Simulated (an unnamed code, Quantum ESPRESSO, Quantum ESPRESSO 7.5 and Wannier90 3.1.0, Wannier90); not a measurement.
# Ballistic channels from Wannier functions: straight Sc chain, spacing 3.02 Å

How many channels does the wire offer, and does a small Wannier basis get them right? The wire: straight Sc chain, spacing 3.02 Å.

Method: plane-wave DFT, PBEsol, GBRV ultrasoft pseudopotentials (cross-check by the unnamed code with PAW datasets), in Quantum ESPRESSO 7.5 and Wannier90 3.1.0.

## Step 1: Set-up

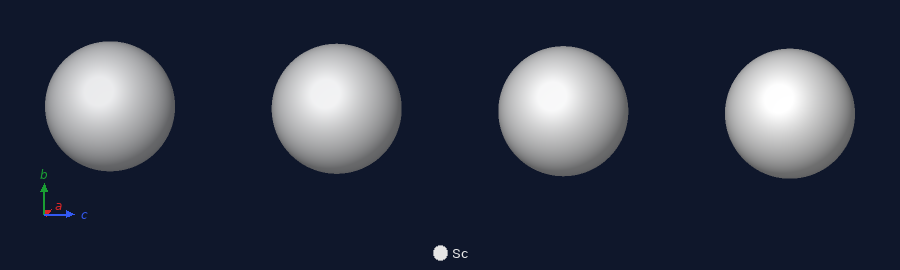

Start, viewed from the side, with the c axis across the page; scandium white. 1×1×3 cells are drawn. Some periodic images of atoms are drawn too.

The cell holds 1 atom: 1 Sc. Cell: a = 8.000 Å, b = 8.000 Å, c = 3.024 Å, α = 90.0°, β = 90.0°, γ = 90.0°. Vacuum lies along a and b. The structure's axis is c.

## Step 2: Self-consistent run

scf.in reads:

```
&control
  prefix = 'scf'
  outdir = './out'
  pseudo_dir = './pseudo'
  calculation = 'scf'
  tprnfor = .true.
/
&system
  ibrav = 0
  nat = 1
  ntyp = 1
  ecutwfc = 34
  ecutrho = 170
  occupations = 'smearing'
  smearing = 'mv'
  degauss = 0.005
/
&electrons
  conv_thr = 1e-07
  mixing_beta = 0.4
  electron_maxstep = 120
  mixing_mode = 'local-TF'
/
ATOMIC_SPECIES
  Sc  44.9559  sc_pbesol_v1.uspp.F.UPF
CELL_PARAMETERS angstrom
  8.00000000000000 0.00000000000000 0.00000000000000
  0.00000000000000 8.00000000000000 0.00000000000000
  0.00000000000000 0.00000000000000 3.02400000000000
ATOMIC_POSITIONS crystal
  Sc  0.000000000000 0.000000000000 0.000000000000
K_POINTS automatic
  1 1 24 0 0 0
```

Launch:

```console
OMP_NUM_THREADS=1 mpirun -n 2 pw.x -nk 2 -in scf.in > scf.out
```

Log:

```text
Program PWSCF v.7.5 starts
[citation notice left out]

     Parallel version (MPI & OpenMP), running on       2 processor cores
     Number of MPI processes:                 2
     Threads/MPI process:                     1

     MPI processes distributed on     1 nodes
[...]
Current dimensions of program PWSCF are:
     Max number of different atomic species (ntypx) = 10
     Max number of k-points (npk) =  40000
     Max angular momentum in pseudopotentials (lmaxx) =  4
     Message from routine setup:
     using ibrav=0 with symmetry is DISCOURAGED, use correct ibrav instead

     K-points division:     npool     =       2
     Subspace diagonalization in iterative solution of the eigenvalue problem:
     a serial algorithm will be used

     G-vector sticks info
     --------------------
     sticks:   dense  smooth     PW     G-vecs:    dense   smooth      PW
     Sum        3093    2469    749                48899    34929    5727

     Using Slab Decomposition

     bravais-lattice index     =            0
     lattice parameter (alat)  =      15.1178  a.u.
     unit-cell volume          =    1306.0457 (a.u.)^3
     number of atoms/cell      =            1
     number of atomic types    =            1
     number of electrons       =        11.00
     number of Kohn-Sham states=           10
     kinetic-energy cutoff     =      34.0000  Ry
     charge density cutoff     =     170.0000  Ry
     scf convergence threshold =      1.0E-07
     mixing beta               =       0.4000
     number of iterations used =            8  local-TF  mixing
     Exchange-correlation= SLA  PW   PSX  PSC
                           (   1   4  10   8   0   0   0)

     celldm(1)=  15.117809  celldm(2)=   0.000000  celldm(3)=   0.000000
     celldm(4)=   0.000000  celldm(5)=   0.000000  celldm(6)=   0.000000

     crystal axes: (cart. coord. in units of alat)
               a(1) = (   1.000000   0.000000   0.000000 )
               a(2) = (   0.000000   1.000000   0.000000 )
               a(3) = (   0.000000   0.000000   0.378000 )

     reciprocal axes: (cart. coord. in units 2 pi/alat)
               b(1) = (  1.000000  0.000000  0.000000 )
               b(2) = (  0.000000  1.000000  0.000000 )
               b(3) = (  0.000000  0.000000  2.645503 )

     PseudoPot. # 1 for Sc read from file:
     ./pseudo/sc_pbesol_v1.uspp.F.UPF
     Pseudo is Ultrasoft + core correction, Zval = 11.0
     Generated by new atomic code, or converted to UPF format
     Using radial grid of  849 points,  6 beta functions with:
                l(1) =   0
                l(2) =   0
                l(3) =   1
                l(4) =   1
                l(5) =   2
                l(6) =   2
     Q(r) pseudized with  6 coefficients,  rinner =    1.200   1.200   1.200
                                                       1.200   1.200

     atomic species   valence    mass     pseudopotential
     Sc               11.00    44.95590     Sc( 1.00)

     16 Sym. Ops., with inversion, found

   Cartesian axes

     site n.     atom                  positions (alat units)
         1        Sc     tau(   1) = (   0.0000000   0.0000000   0.0000000  )

     number of k points=    13  Marzari-Vanderbilt smearing, width (Ry)=  0.0050
                       cart. coord. in units 2pi/alat
        k(    1) = (   0.0000000   0.0000000   0.0000000), wk =   0.0833333
        k(    2) = (   0.0000000   0.0000000   0.1102293), wk =   0.1666667
        k(    3) = (   0.0000000   0.0000000   0.2204586), wk =   0.1666667
        k(    4) = (   0.0000000   0.0000000   0.3306878), wk =   0.1666667
        k(    5) = (   0.0000000   0.0000000   0.4409171), wk =   0.1666667
        k(    6) = (   0.0000000   0.0000000   0.5511464), wk =   0.1666667
        k(    7) = (   0.0000000   0.0000000   0.6613757), wk =   0.1666667
        k(    8) = (   0.0000000   0.0000000   0.7716049), wk =   0.1666667
        k(    9) = (   0.0000000   0.0000000   0.8818342), wk =   0.1666667
        k(   10) = (   0.0000000   0.0000000   0.9920635), wk =   0.1666667
[...]
k(   13) = (   0.0000000   0.0000000  -1.3227513), wk =   0.0833333

     Dense  grid:    48899 G-vectors     FFT dimensions: (  64,  64,  24)

     Smooth grid:    34929 G-vectors     FFT dimensions: (  60,  60,  24)

     Estimated max dynamical RAM per process >     104.70 MB

     Estimated total dynamical RAM >     197.46 MB

     Initial potential from superposition of free atoms

     starting charge      10.9977, renormalised to      11.0000

     negative rho (up, down):  1.930E-04 0.000E+00
     Starting wfcs are   13 randomized atomic wfcs

     total cpu time spent up to now is        0.5 secs

     per-process dynamical memory:    32.1 Mb

     Self-consistent Calculation

     iteration #  1     ecut=    34.00 Ry     beta= 0.40
     Davidson diagonalization with overlap
     ethr =  1.00E-02,  avg # of iterations =  1.4

     negative rho (up, down):  1.630E-05 0.000E+00

     total cpu time spent up to now is        1.1 secs

     total energy              =     -94.01018449 Ry
     estimated scf accuracy    <       0.14521577 Ry

     iteration #  2     ecut=    34.00 Ry     beta= 0.40
[...]
total energy              =     -93.99501586 Ry
     estimated scf accuracy    <       0.06228314 Ry

     iteration #  3     ecut=    34.00 Ry     beta= 0.40
[...]
total energy              =     -93.99822999 Ry
     estimated scf accuracy    <       0.00763107 Ry

     iteration #  4     ecut=    34.00 Ry     beta= 0.40
[...]
negative rho (up, down):  5.345E-07 0.000E+00

[...]
total energy              =     -94.00034402 Ry
     estimated scf accuracy    <       0.00174553 Ry

     iteration #  5     ecut=    34.00 Ry     beta= 0.40
[...]
negative rho (up, down):  1.013E-06 0.000E+00

[...]
total energy              =     -94.00045051 Ry
     estimated scf accuracy    <       0.00056750 Ry

     iteration #  6     ecut=    34.00 Ry     beta= 0.40
[...]
negative rho (up, down):  1.110E-06 0.000E+00

[...]
total energy              =     -94.00042645 Ry
     estimated scf accuracy    <       0.00028667 Ry

     iteration #  7     ecut=    34.00 Ry     beta= 0.40
[...]
negative rho (up, down):  2.521E-06 0.000E+00

[...]
total energy              =     -94.00041633 Ry
     estimated scf accuracy    <       0.00009411 Ry

     iteration #  8     ecut=    34.00 Ry     beta= 0.40
[...]
negative rho (up, down):  9.587E-06 0.000E+00

[...]
total energy              =     -94.00044610 Ry
     estimated scf accuracy    <       0.00001001 Ry

     iteration #  9     ecut=    34.00 Ry     beta= 0.40
[...]
negative rho (up, down):  7.023E-06 0.000E+00

[...]
total energy              =     -94.00044683 Ry
     estimated scf accuracy    <       0.00000652 Ry

     iteration # 10     ecut=    34.00 Ry     beta= 0.40
[...]
negative rho (up, down):  7.978E-06 0.000E+00

[...]
total energy              =     -94.00044787 Ry
     estimated scf accuracy    <       0.00000032 Ry

     iteration # 11     ecut=    34.00 Ry     beta= 0.40
[...]
negative rho (up, down):  7.777E-06 0.000E+00

[...]
End of self-consistent calculation

          k = 0.0000 0.0000 0.0000 (  4335 PWs)   bands (ev):

   -51.4741 -30.4073 -30.4073 -29.5594  -3.6790  -1.1804  -0.8331  -0.7567
    -0.2421  -0.2421

          k = 0.0000 0.0000 0.1102 (  4355 PWs)   bands (ev):

   -51.4733 -30.4066 -30.4066 -29.5667  -3.6387  -1.1523  -0.8210  -0.7459
    -0.2578  -0.2576

          k = 0.0000 0.0000 0.2205 (  4387 PWs)   bands (ev):

   -51.4710 -30.4044 -30.4044 -29.5881  -3.5192  -1.0686  -0.7852  -0.7139
    -0.3075  -0.3074

          k = 0.0000 0.0000 0.3307 (  4379 PWs)   bands (ev):

   -51.4673 -30.4008 -30.4008 -29.6221  -3.3239  -0.9316  -0.7279  -0.6624
    -0.3934  -0.3933

          k = 0.0000 0.0000 0.4409 (  4371 PWs)   bands (ev):

   -51.4624 -30.3961 -30.3961 -29.6660  -3.0585  -0.7456  -0.6523  -0.5944
    -0.5127  -0.5126

          k = 0.0000 0.0000 0.5511 (  4335 PWs)   bands (ev):

   -51.4567 -30.3907 -30.3907 -29.7168  -2.7304  -0.6559  -0.6558  -0.5631
    -0.5183  -0.5137

[...]
the Fermi energy is    -1.1016 ev

!    total energy              =     -94.00044797 Ry
     estimated scf accuracy    <       0.00000002 Ry
     smearing contrib. (-TS)   =      -0.00004823 Ry
     internal energy E=F+TS    =     -94.00039974 Ry

     The total energy is F=E-TS. E is the sum of the following terms:
     one-electron contribution =    -118.06822654 Ry
     hartree contribution      =      56.26682893 Ry
     xc contribution           =     -12.98973338 Ry
     ewald contribution        =     -19.20926876 Ry

     convergence has been achieved in  11 iterations

     negative rho (up, down):  7.777E-06 0.000E+00

     Forces acting on atoms (cartesian axes, Ry/au):

     atom    1 type  1   force =     0.00000000    0.00000000    0.00000000

     Total force =     0.000000     Total SCF correction =     0.000000

[...]
=------------------------------------------------------------------------------=
   JOB DONE.
=------------------------------------------------------------------------------=
```

The job ended after 7.9 s (2 MPI ranks of Arm Neoverse V2, shared host; peak memory 0.16 GiB).

Read from the output:

```
free energy  : -1278.9412 eV
Fermi energy : -1.102 eV
```

The program's own clock; routines nest. Time by routine:

```
  routine  wall time (s)  calls
    PWSCF           7.36      1
electrons           6.76      1
  c_bands           2.87     11
  cegterg           2.61     77
    h_psi           2.26    308
     fftw           2.21   4576
 vloc_psi           2.09    308
  mix_rho           1.43     11
 sum_band           1.34     11
     newd           0.82     12
     ffts           0.74    933
 init_run           0.39      1
 v_of_rho           0.36     12
      fft           0.17    165
```

The run needed 11 iterations to bring the estimated error under 1e-07 Ry.

## Step 3: Full uniform mesh without symmetry

Wannier90 needs the states on a whole uniform mesh, listed point by point, without symmetry.

nscf.in reads:

```
&control
  prefix = 'nscf'
  outdir = './out'
  pseudo_dir = './pseudo'
  calculation = 'nscf'
/
&system
  ibrav = 0
  nat = 1
  ntyp = 1
  ecutwfc = 34
  ecutrho = 170
  occupations = 'smearing'
  smearing = 'mv'
  degauss = 0.005
  nosym = .true.
  noinv = .true.
  nbnd = 20
/
&electrons
  conv_thr = 1e-09
  mixing_beta = 0.4
  electron_maxstep = 120
  mixing_mode = 'local-TF'
  diago_full_acc = .true.
/
ATOMIC_SPECIES
  Sc  44.9559  sc_pbesol_v1.uspp.F.UPF
CELL_PARAMETERS angstrom
  8.00000000000000 0.00000000000000 0.00000000000000
  0.00000000000000 8.00000000000000 0.00000000000000
  0.00000000000000 0.00000000000000 3.02400000000000
ATOMIC_POSITIONS crystal
  Sc  0.000000000000 0.000000000000 0.000000000000
K_POINTS crystal
12
  0.0000000000 0.0000000000 0.0000000000 0.0833333333
  0.0000000000 0.0000000000 0.0833333333 0.0833333333
  0.0000000000 0.0000000000 0.1666666667 0.0833333333
  0.0000000000 0.0000000000 0.2500000000 0.0833333333
  0.0000000000 0.0000000000 0.3333333333 0.0833333333
  0.0000000000 0.0000000000 0.4166666667 0.0833333333
  0.0000000000 0.0000000000 0.5000000000 0.0833333333
  0.0000000000 0.0000000000 0.5833333333 0.0833333333
  0.0000000000 0.0000000000 0.6666666667 0.0833333333
  0.0000000000 0.0000000000 0.7500000000 0.0833333333
  0.0000000000 0.0000000000 0.8333333333 0.0833333333
  0.0000000000 0.0000000000 0.9166666667 0.0833333333
```

Launch:

```console
cp -r out/scf.save out/nscf.save
cp out/scf.xml out/nscf.xml
OMP_NUM_THREADS=1 mpirun -n 2 pw.x -nk 1 -in nscf.in > nscf.out
```

Log:

```text
[banner, memory and clock lines left out]
Program PWSCF v.7.5 starts
[citation notice left out]

[...]
bravais-lattice index     =            0
     lattice parameter (alat)  =      15.1178  a.u.
     unit-cell volume          =    1306.0457 (a.u.)^3
     number of atoms/cell      =            1
     number of atomic types    =            1
     number of electrons       =        11.00
     number of Kohn-Sham states=           20
     kinetic-energy cutoff     =      34.0000  Ry
     charge density cutoff     =     170.0000  Ry
     Exchange-correlation= SLA  PW   PSX  PSC
                           (   1   4  10   8   0   0   0)

[...]
PseudoPot. # 1 for Sc read from file:
     ./pseudo/sc_pbesol_v1.uspp.F.UPF
     Pseudo is Ultrasoft + core correction, Zval = 11.0
     Generated by new atomic code, or converted to UPF format
     Using radial grid of  849 points,  6 beta functions with:
                l(1) =   0
                l(2) =   0
                l(3) =   1
                l(4) =   1
                l(5) =   2
                l(6) =   2
     Q(r) pseudized with  6 coefficients,  rinner =    1.200   1.200   1.200
                                                       1.200   1.200

     atomic species   valence    mass     pseudopotential
     Sc               11.00    44.95590     Sc( 1.00)

     No symmetry found

[...]
number of k points=    12  Marzari-Vanderbilt smearing, width (Ry)=  0.0050
[...]
Dense  grid:    48899 G-vectors     FFT dimensions: (  64,  64,  24)

     Smooth grid:    34929 G-vectors     FFT dimensions: (  60,  60,  24)

     The potential is recalculated from file :
     ./out/nscf.save/charge-density

     negative rho (up, down):  7.777E-06 0.000E+00
     Starting wfcs are   13 randomized atomic wfcs +    7 random wfcs

     Band Structure Calculation
     Davidson diagonalization with overlap

     ethr =  9.09E-12,  avg # of iterations = 45.8

     End of band structure calculation

          k = 0.0000 0.0000 0.0000 (  4335 PWs)   bands (ev):

   -51.4741 -30.4073 -30.4073 -29.5595  -3.6790  -1.1804  -0.8331  -0.7567
    -0.2420  -0.2420   1.1369   1.1369   1.3827   2.2629   3.6791   3.6791
     4.1270   4.3735   7.4643   7.4643

          k = 0.0000 0.0000 0.2205 (  4387 PWs)   bands (ev):

   -51.4710 -30.4043 -30.4043 -29.5882  -3.5193  -1.0686  -0.7852  -0.7138
    -0.3075  -0.3075   1.1876   1.1876   1.4808   2.3541   3.8175   3.8175
     4.2104   4.4789   7.6193   7.6193

[...]
the Fermi energy is    -1.0993 ev
     (compare with:    -1.1016 eV, computed in scf)

[...]
```

Run time: 6.8 s. Hardware: 2 MPI ranks; peak memory 0.11 GiB.

Numbers from this step:

```
Fermi energy : -1.099 eV
```

The program's own clock; routines nest. Time by routine:

```
     routine  wall time (s)  calls
       PWSCF            6.2      1
   electrons           5.96      1
     c_bands           5.96      1
     cegterg           5.74     33
       h_psi           4.33    594
    vloc_psi           4.08    594
        fftw           3.72  11798
     cdiaghg           0.21    561
    init_run           0.16      1
h_psi:calbec           0.12    594
      calbec           0.12    594
  add_vuspsi           0.11    594
       s_psi            0.1    594
        newd           0.07      1
```

(Part 1 of 5 ends here.)

[Logs are printed without paths, hosts, clocks, repeated set-up lines and the standing remarks that a program may print on its own settings, such as how far it seeks lower states.]

[Hosts, paths, dates, database ids (printed as entryN), source tags and the programs' standing remarks are cut or masked in the printed files.]

[Maps of the electrostatic potential energy from the unnamed code leave out the sawtooth potential of an applied field or a dipole correction, so their vacuum need not be flat; planar profiles and work functions include it.]
